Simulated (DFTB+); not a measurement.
# Run report: PH3O3, geometry relaxation

System: PH3O3 (phosphorous acid), SMILES OP(O)O.
Method: DFTB2, R-SCC (DFTB+ 25.1).

The geometry comes from this level: GFN2-xTB.

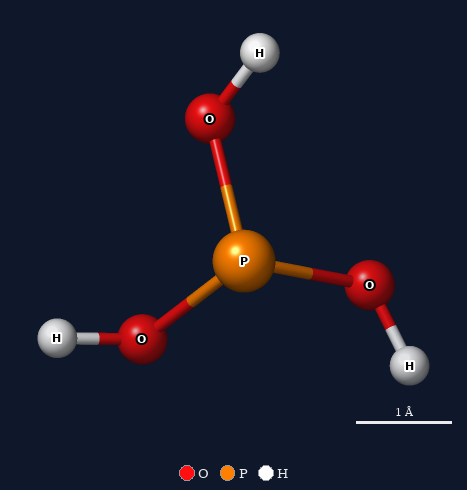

The structure as given in the input (ball-and-stick view, seen at a tilt). Bond lengths as drawn: H–O 0.96 Å and O–P 1.63 Å.

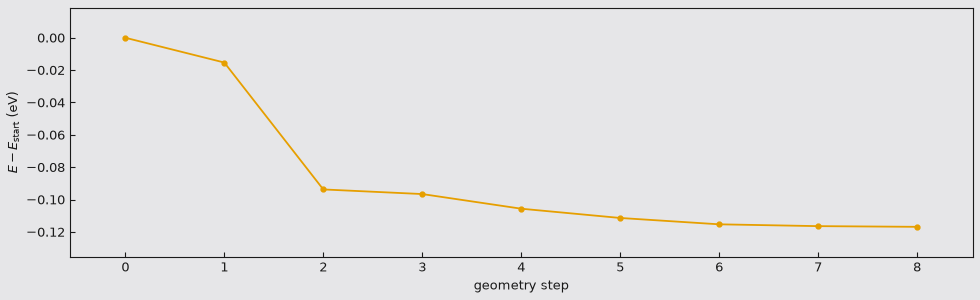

Progress of the relaxation, step by step (steps are counted from 0).

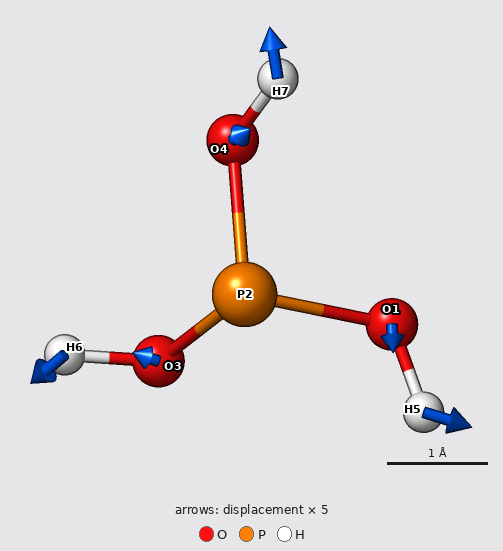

The starting structure with the displacements as blue arrows, magnified 5 times (ball-and-stick view, seen at a tilt). The two geometries are laid on each other by the best rigid fit. The largest moves after the best rigid fit, 0.11 Å, are those of H5, H6 and H7. Largest moves by element: H 0.11 Å, O 0.06 Å. P stays in place. Among the contacts that change: O1–H5 0.956 → 0.963 Å, O1–P2 1.632 → 1.639 Å. Among the angles that change: P2–O4–H7 114.1° → 122.5°, P2–O1–H5 114.4° → 122.6°. The energy falls by 0.117 eV in 8 geometry steps. (Atoms are counted from 1 in the order of the input.)

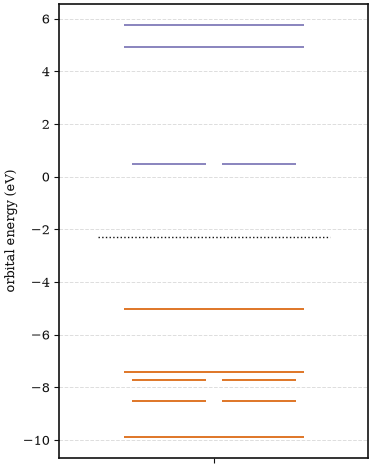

Orbital energies near the frontier; the dotted line parts filled from empty levels, and levels within 0.02 eV of each other stand side by side. Highest filled −5.04 eV, lowest empty 0.48 eV, 5.52 eV apart.

These pictures come from the run below.

**Input (dftb_in.hsd)**
```
Geometry = xyzFormat {
  <<< "mol.xyz"
}
Driver = GeometryOptimisation {
  Optimiser = LBFGS {}
  MaxSteps = 100
  Convergence = {
    GradElem = 0.001
  }
  AppendGeometries = Yes
}
Hamiltonian = DFTB {
  SCC = Yes
  SlaterKosterFiles = Type2FileNames {
    Prefix = "slakos/"
    Separator = ""
    Suffix = ".spl"
    LowerCaseTypeName = Yes
  }
  MaxAngularMomentum = {
    O = "p"
    P = "d"
    H = "s"
  }
  Charge = 0
}
Analysis = {
  PrintForces = Yes
}
Options = {
  WriteResultsTag = Yes
}
ParserOptions = {
  ParserVersion = 14
}
```

**File mol.xyz**
```
7

O     -0.971810     1.057130    -0.098030
P     -0.342140    -0.447050    -0.030380
O      0.584640    -0.239950     1.297000
O      0.828150    -0.246760    -1.151510
H     -1.711260     1.202700     0.489350
H      1.092000    -1.009990     1.546980
H      0.520420    -0.316080    -2.053410
```

Run as:
```bash
dftb+ > run.log
```

**Output**
```
|  DFTB+ development version (commit: a23bfb2)

Reading input file 'dftb_in.hsd'
Parser version: 14

--------------------------------------------------------------------------------
Reading SK-files:
./slakos/oo.spl
./slakos/op.spl
./slakos/oh.spl
./slakos/pp.spl
./slakos/ph.spl
./slakos/hh.spl
Done.

Processed input in HSD format written to 'dftb_pin.hsd'

Starting initialization...
--------------------------------------------------------------------------------
OpenMP threads:              1
Chosen random seed:          16648292
Current stacksize:           unlimited
Mode:                        Geometry optimisation relaxation
Self consistent charges:     Yes
SCC-tolerance:                 0.100000E-04
Max. scc iterations:                    100
Shell resolved Hubbard:      No
Spin polarisation:           No
Nr. of up electrons:            13.000000
Nr. of down electrons:          13.000000
Periodic boundaries:         No
Electronic solver:           Relatively robust
Mixer:                       Broyden mixer
Mixing parameter:                  0.200000
Nr. of chrg. vec. in memory:            100
Max. SCC-cycles:                        100
Max. nr. of geometry steps:             100
Electronic temperature:              0.100000E-07 H      0.272114E-06 eV
Initial charges:             Set automatically (system chrg:   0.000E+00)
Included shells:             O:  s, p
                             P:  s, p, d
                             H:  s
Extra options:
                             Mulliken analysis
                             Force calculation
Force type                   original

--------------------------------------------------------------------------------

***  Geometry step: 0

 iSCC Total electronic   Diff electronic      SCC error
    1   -0.13390241E+02    0.00000000E+00    0.44701738E+00
    2   -0.13399901E+02   -0.13390241E+02    0.30440178E+00
    3   -0.13408236E+02   -0.96595471E-02    0.12183765E+00
    4   -0.13408653E+02   -0.83356637E-02    0.16241562E-01
    5   -0.13408665E+02   -0.41609206E-03    0.14782497E-03
    6   -0.13408665E+02   -0.12780146E-04    0.14910436E-04
    7   -0.13408665E+02   -0.16333939E-08    0.35406338E-05

Total Energy:                      -12.9667131527 H         -352.8422 eV
Extrapolated to 0K:                -12.9667131527 H         -352.8422 eV
Total Mermin free energy:          -12.9667131527 H         -352.8422 eV
Force related energy:              -12.9667131527 H         -352.8422 eV

total energy  -1.2966713E+01 H       energy change -1.2966713E+01 H
gradient norm  2.4418670E-02 H/a0    max. gradient  1.1239466E-02 H/a0
step length    0.0000000E+00 a0      max. step      0.0000000E+00 a0

--------------------------------------------------------------------------------

***  Geometry step: 1

 iSCC Total electronic   Diff electronic      SCC error
    1   -0.13407099E+02    0.00000000E+00    0.24328488E-02
    2   -0.13407099E+02    0.15666614E-02    0.14266464E-02
    3   -0.13407099E+02   -0.12101788E-06    0.43245633E-04
    4   -0.13407099E+02   -0.61050295E-07    0.69730539E-05

Total Energy:                      -12.9672761321 H         -352.8575 eV
Extrapolated to 0K:                -12.9672761321 H         -352.8575 eV
Total Mermin free energy:          -12.9672761321 H         -352.8575 eV
Force related energy:              -12.9672761321 H         -352.8575 eV

total energy  -1.2967276E+01 H       energy change -5.6297935E-04 H
gradient norm  2.2124274E-02 H/a0    max. gradient  8.8787451E-03 H/a0
step length    2.4418670E-02 a0      max. step      1.1239466E-02 a0

--------------------------------------------------------------------------------

***  Geometry step: 2

 iSCC Total electronic   Diff electronic      SCC error
    1   -0.13393929E+02    0.00000000E+00    0.51441852E-02
    2   -0.13393930E+02    0.13170005E-01    0.34398512E-02
    3   -0.13393931E+02   -0.10954566E-05    0.93623017E-03
    4   -0.13393931E+02   -0.95790070E-06    0.35608516E-04
    5   -0.13393931E+02   -0.42301400E-07    0.17317700E-04
    6   -0.13393931E+02   -0.12097878E-09    0.91351105E-06

Total Energy:                      -12.9701577096 H         -352.9359 eV
Extrapolated to 0K:                -12.9701577096 H         -352.9359 eV
Total Mermin free energy:          -12.9701577096 H         -352.9359 eV
Force related energy:              -12.9701577096 H         -352.9359 eV

total energy  -1.2970158E+01 H       energy change -2.8815775E-03 H
gradient norm  1.1608031E-02 H/a0    max. gradient  4.7789538E-03 H/a0
step length    2.5958645E-01 a0      max. step      1.0827319E-01 a0

--------------------------------------------------------------------------------

***  Geometry step: 3

 iSCC Total electronic   Diff electronic      SCC error
    1   -0.13394009E+02    0.00000000E+00    0.44053637E-02
    2   -0.13394009E+02   -0.77635008E-04    0.25407619E-02
    3   -0.13394009E+02   -0.44418913E-06    0.81255090E-04
    4   -0.13394009E+02   -0.22890492E-06    0.13853586E-04
    5   -0.13394009E+02   -0.52292926E-09    0.56362261E-05

Total Energy:                      -12.9702628585 H         -352.9388 eV
Extrapolated to 0K:                -12.9702628585 H         -352.9388 eV
Total Mermin free energy:          -12.9702628585 H         -352.9388 eV
Force related energy:              -12.9702628585 H         -352.9388 eV

total energy  -1.2970263E+01 H       energy change -1.0514889E-04 H
gradient norm  9.1888225E-03 H/a0    max. gradient  3.7873580E-03 H/a0
step length    1.3311004E-02 a0      max. step      5.1702576E-03 a0

--------------------------------------------------------------------------------

***  Geometry step: 4

 iSCC Total electronic   Diff electronic      SCC error
    1   -0.13392995E+02    0.00000000E+00    0.14932831E-01
    2   -0.13393000E+02    0.10140474E-02    0.86418595E-02
    3   -0.13393003E+02   -0.49288080E-05    0.13571231E-03
    4   -0.13393003E+02   -0.24975894E-05    0.57156637E-04
    5   -0.13393003E+02   -0.14140760E-08    0.19108221E-04
    6   -0.13393003E+02   -0.10799184E-09    0.11550556E-05

Total Energy:                      -12.9705954942 H         -352.9479 eV
Extrapolated to 0K:                -12.9705954942 H         -352.9479 eV
Total Mermin free energy:          -12.9705954942 H         -352.9479 eV
Force related energy:              -12.9705954942 H         -352.9479 eV

total energy  -1.2970595E+01 H       energy change -3.3263571E-04 H
gradient norm  1.1754112E-02 H/a0    max. gradient  5.4080585E-03 H/a0
step length    6.2216078E-02 a0      max. step      2.4821275E-02 a0

--------------------------------------------------------------------------------

***  Geometry step: 5

 iSCC Total electronic   Diff electronic      SCC error
    1   -0.13392094E+02    0.00000000E+00    0.59671579E-02
    2   -0.13392094E+02    0.90909761E-03    0.34904568E-02
    3   -0.13392095E+02   -0.72945533E-06    0.11458225E-03
    4   -0.13392095E+02   -0.36791685E-06    0.15502668E-04
    5   -0.13392095E+02   -0.79691098E-09    0.72467992E-05

Total Energy:                      -12.9708059365 H         -352.9536 eV
Extrapolated to 0K:                -12.9708059365 H         -352.9536 eV
Total Mermin free energy:          -12.9708059365 H         -352.9536 eV
Force related energy:              -12.9708059365 H         -352.9536 eV

total energy  -1.2970806E+01 H       energy change -2.1044229E-04 H
gradient norm  1.1560917E-02 H/a0    max. gradient  5.3836340E-03 H/a0
step length    5.6081681E-02 a0      max. step      2.1770132E-02 a0

--------------------------------------------------------------------------------

***  Geometry step: 6

 iSCC Total electronic   Diff electronic      SCC error
    1   -0.13393009E+02    0.00000000E+00    0.29744002E-02
    2   -0.13393009E+02   -0.91451012E-03    0.16554520E-02
    3   -0.13393010E+02   -0.26993308E-06    0.19575656E-03
    4   -0.13393010E+02   -0.14654464E-06    0.71340614E-05

Total Energy:                      -12.9709501091 H         -352.9575 eV
Extrapolated to 0K:                -12.9709501091 H         -352.9575 eV
Total Mermin free energy:          -12.9709501091 H         -352.9575 eV
Force related energy:              -12.9709501091 H         -352.9575 eV

total energy  -1.2970950E+01 H       energy change -1.4417253E-04 H
gradient norm  6.6425296E-03 H/a0    max. gradient  3.2715644E-03 H/a0
step length    5.4305882E-02 a0      max. step      2.0377274E-02 a0

--------------------------------------------------------------------------------

***  Geometry step: 7

 iSCC Total electronic   Diff electronic      SCC error
    1   -0.13395772E+02    0.00000000E+00    0.77464202E-02
    2   -0.13395774E+02   -0.27628829E-02    0.44701860E-02
    3   -0.13395775E+02   -0.13549511E-05    0.87116493E-04
    4   -0.13395775E+02   -0.68290934E-06    0.19027141E-04
    5   -0.13395775E+02   -0.55894489E-09    0.10473916E-04
    6   -0.13395775E+02   -0.21833202E-10    0.72083713E-06

Total Energy:                      -12.9709914760 H         -352.9586 eV
Extrapolated to 0K:                -12.9709914760 H         -352.9586 eV
Total Mermin free energy:          -12.9709914760 H         -352.9586 eV
Force related energy:              -12.9709914760 H         -352.9586 eV

total energy  -1.2970991E+01 H       energy change -4.1366970E-05 H
gradient norm  3.5276542E-03 H/a0    max. gradient  2.0717299E-03 H/a0
step length    1.7002349E-02 a0      max. step      8.6827588E-03 a0

--------------------------------------------------------------------------------

***  Geometry step: 8

 iSCC Total electronic   Diff electronic      SCC error
    1   -0.13398502E+02    0.00000000E+00    0.69459496E-02
    2   -0.13398503E+02   -0.27275177E-02    0.40415433E-02
    3   -0.13398504E+02   -0.10320668E-05    0.55653466E-04
    4   -0.13398504E+02   -0.52186419E-06    0.15928780E-04
    5   -0.13398504E+02   -0.17229951E-09    0.73413351E-05

Total Energy:                      -12.9710072124 H         -352.9591 eV
Extrapolated to 0K:                -12.9710072124 H         -352.9591 eV
Total Mermin free energy:          -12.9710072124 H         -352.9591 eV
Force related energy:              -12.9710072124 H         -352.9591 eV

total energy  -1.2971007E+01 H       energy change -1.5736376E-05 H
gradient norm  2.1844326E-03 H/a0    max. gradient  8.8786730E-04 H/a0
step length    7.9516996E-03 a0      max. step      3.3608465E-03 a0

Geometry converged

--------------------------------------------------------------------------------
--------------------------------------------------------------------------------
SCC                                    +       0.02 ( 78.9%)       0.08 ( 92.8%)
--------------------------------------------------------------------------------
Missing                                +       0.00 ( 21.1%)       0.01 (  7.2%)
Total                                  =       0.02 (100.0%)       0.08 (100.0%)
--------------------------------------------------------------------------------
```

**File detailed.out**
```
Fermi distribution function

Geometry optimization step: 8

********************************************************************************
 iSCC Total electronic   Diff electronic      SCC error
    5   -0.13398504E+02   -0.17229951E-09    0.73413351E-05
********************************************************************************

 Total charge:    -0.00000000

 Atomic gross charges (e)
 Atom           Charge
    1      -0.29394491
    2       0.01166994
    3      -0.29400834
    4      -0.29438827
    5       0.29021171
    6       0.29030110
    7       0.29015877

Nr. of electrons (up):     26.00000000
Atom populations (up)
 Atom       Population
    1       6.29394491
    2       4.98833006
    3       6.29400834
    4       6.29438827
    5       0.70978829
    6       0.70969890
    7       0.70984123

l-shell populations (up)
 Atom Sh.   l       Population
    1   1   0       1.71462139
    1   2   1       4.57932352
    2   1   0       1.50435515
    2   2   1       2.37255526
    2   3   2       1.11141966
    3   1   0       1.71459591
    3   2   1       4.57941243
    4   1   0       1.71475605
    4   2   1       4.57963222
    5   1   0       0.70978829
    6   1   0       0.70969890
    7   1   0       0.70984123

Orbital populations (up)
 Atom Sh.   l   m       Population  Label
    1   1   0   0       1.71462139  s
    1   2   1  -1       1.48687627  p_y
    1   2   1   0       1.65242302  p_z
    1   2   1   1       1.44002423  p_x
    2   1   0   0       1.50435515  s
    2   2   1  -1       0.96466081  p_y
    2   2   1   0       0.59590197  p_z
    2   2   1   1       0.81199248  p_x
    2   3   2  -2       0.26908303  d_xy
    2   3   2  -1       0.23143087  d_yz
    2   3   2   0       0.24934071  d_z2
    2   3   2   1       0.17887168  d_xz
    2   3   2   2       0.18269336  d_x2-y2
    3   1   0   0       1.71459591  s
    3   2   1  -1       1.54313216  p_y
    3   2   1   0       1.51739033  p_z
    3   2   1   1       1.51888993  p_x
    4   1   0   0       1.71475605  s
    4   2   1  -1       1.74664630  p_y
    4   2   1   0       1.19503053  p_z
    4   2   1   1       1.63795539  p_x
    5   1   0   0       0.70978829  s
    6   1   0   0       0.70969890  s
    7   1   0   0       0.70984123  s

Fermi level:                        -0.0838541533 H           -2.2818 eV
Band energy:                       -11.8206419100 H         -321.6560 eV
TS:                                  0.0000000000 H            0.0000 eV
Band free energy (E-TS):           -11.8206419100 H         -321.6560 eV
Extrapolated E(0K):                -11.8206419100 H         -321.6560 eV
Input / Output electrons (q):     26.0000000000     26.0000000000

Energy H0:                         -13.4307888847 H         -365.4704 eV
Energy SCC:                          0.0322853118 H            0.8785 eV
Total Electronic energy:           -13.3985035729 H         -364.5918 eV
Repulsive energy:                    0.4274963605 H           11.6328 eV
Total energy:                      -12.9710072124 H         -352.9591 eV
Extrapolated to 0:                 -12.9710072124 H         -352.9591 eV
Total Mermin free energy:          -12.9710072124 H         -352.9591 eV
Force related energy:              -12.9710072124 H         -352.9591 eV

Non-constrained calculation

SCC converged

Full geometry written in geo_end.{xyz|gen}

Total Forces
    1     -0.000297181902      0.000514063962      0.000606941574
    2      0.000527788178      0.000611036034     -0.000012202590
    3      0.000776858578     -0.000235121879      0.000246667903
    4      0.000039750485      0.000385907818     -0.000887867298
    5     -0.000127443635     -0.000543184552     -0.000391880727
    6     -0.000811535813     -0.000092468681      0.000006358747
    7     -0.000108235891     -0.000640232703      0.000431982391

Maximal derivative component:        0.887867E-03 au

Dipole moment:   -0.25615892   -0.33024994   -0.02858863 au
Dipole moment:   -0.65109109   -0.83941169   -0.07266505 Debye

Geometry converged
```

**Trajectory as extended XYZ (Å, eV, eV/Å), 9 frames, from step=0 to step=8**
```
7
Properties=species:S:1:pos:R:3 step=0 energy=-352.84224
O    -0.9718    1.0571   -0.0980
P    -0.3421   -0.4471   -0.0304
O     0.5846   -0.2399    1.2970
O     0.8282   -0.2468   -1.1515
H    -1.7113    1.2027    0.4894
H     1.0920   -1.0100    1.5470
H     0.5204   -0.3161   -2.0534
7
Properties=species:S:1:pos:R:3 step=1 energy=-352.85756
O    -0.9753    1.0575   -0.0979
P    -0.3400   -0.4444   -0.0302
O     0.5848   -0.2424    1.2992
O     0.8281   -0.2488   -1.1541
H    -1.7158    1.2069    0.4905
H     1.0955   -1.0122    1.5518
H     0.5227   -0.3166   -2.0594
7
Properties=species:S:1:pos:R:3 step=2 energy=-352.93597
O    -1.0180    1.0640   -0.0906
P    -0.3210   -0.4198   -0.0285
O     0.5931   -0.2753    1.3258
O     0.8253   -0.2701   -1.1917
H    -1.7598    1.2523    0.4986
H     1.1290   -1.0296    1.6031
H     0.5514   -0.3215   -2.1166
7
Properties=species:S:1:pos:R:3 step=3 energy=-352.93883
O    -1.0192    1.0642   -0.0883
P    -0.3224   -0.4214   -0.0285
O     0.5950   -0.2772    1.3255
O     0.8239   -0.2695   -1.1939
H    -1.7610    1.2547    0.4977
H     1.1298   -1.0291    1.6058
H     0.5539   -0.3218   -2.1182
7
Properties=species:S:1:pos:R:3 step=4 energy=-352.94788
O    -1.0208    1.0629   -0.0775
P    -0.3299   -0.4302   -0.0287
O     0.6025   -0.2837    1.3199
O     0.8162   -0.2644   -1.2003
H    -1.7671    1.2659    0.4937
H     1.1336   -1.0269    1.6190
H     0.5655   -0.3237   -2.1261
7
Properties=species:S:1:pos:R:3 step=5 energy=-352.95361
O    -1.0192    1.0598   -0.0675
P    -0.3365   -0.4381   -0.0291
O     0.6082   -0.2880    1.3117
O     0.8077   -0.2585   -1.2026
H    -1.7724    1.2755    0.4899
H     1.1367   -1.0251    1.6305
H     0.5755   -0.3256   -2.1330
7
Properties=species:S:1:pos:R:3 step=6 energy=-352.95753
O    -1.0153    1.0549   -0.0574
P    -0.3415   -0.4447   -0.0296
O     0.6127   -0.2912    1.3009
O     0.7977   -0.2518   -1.2021
H    -1.7767    1.2836    0.4859
H     1.1385   -1.0230    1.6406
H     0.5846   -0.3278   -2.1383
7
Properties=species:S:1:pos:R:3 step=7 energy=-352.95866
O    -1.0130    1.0525   -0.0542
P    -0.3414   -0.4450   -0.0300
O     0.6135   -0.2918    1.2963
O     0.7937   -0.2495   -1.2007
H    -1.7772    1.2847    0.4843
H     1.1378   -1.0221    1.6426
H     0.5866   -0.3288   -2.1383
7
Properties=species:S:1:pos:R:3 step=8 energy=-352.95909
O    -1.0122    1.0514   -0.0532
P    -0.3397   -0.4432   -0.0301
O     0.6135   -0.2920    1.2947
O     0.7922   -0.2489   -1.2000
H    -1.7771    1.2841    0.4837
H     1.1368   -1.0220    1.6425
H     0.5865   -0.3295   -2.1375
```

**Summary**

| quantity | value |
| --- | --- |
| outcome | converged |
| Mermin free energy | −12.971007 hartree |
| basis functions | 24 |
| largest force | 0.050 eV/Å |
| HOMO | −5.04 eV |
| LUMO | 0.48 eV |
| dipole moment | 1.06 D |
| hardware | 1 thread of AMD EPYC (Zen 5), 32 GiB of memory available, shared host |
| peak memory | 0.073 GiB |

**Notes**

Settings chosen away from the usual ones: optimiser.

Timing: the DFTB+ run behind this (7 atoms in its input) took 0.14 s of wall time on one thread of AMD EPYC 9R45 (Zen 5). The machine was shared with other jobs.
